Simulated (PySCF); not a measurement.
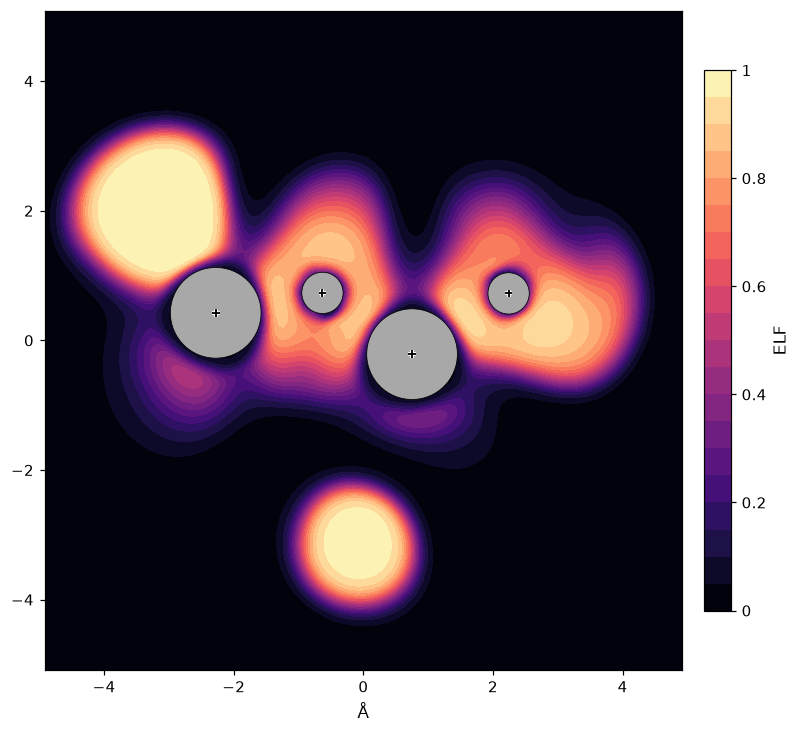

The electron localisation function on a plane through atoms (crosses mark nuclei in the plane; grey discs cover the cores).

Theory: PBE0/def2-SVPD, SCF density, gas phase in PySCF.

Candidates:
A. CH$_{11}$N$_{3}$PSi$_{2}$ (charge −1)
B. C$_{3}$H$_{2}$BrNSe (SMILES Brc1cn[se]c1)
C. C$_{4}$H$_{4}$F$_{2}$ (SMILES FC1(F)C=CC1)

Which candidate gave the map?

Candidate A: CH$_{11}$N$_{3}$PSi$_{2}$ on the plane of atoms N4, Si3 and N6, which holds Si and N. Si–N (1.67 Å): the ELF peaks at about 0.90 between the atoms: a shared but strongly polarised pair.

Run times: 3 timed runs behind this (TDDFT PBE0/def2-SVPD; inputs of 8 to 18 atoms) needed 58 s to 2.5 min of wall time each, on one thread of Intel Xeon at 2.5 GHz. The hosts were shared with other jobs.
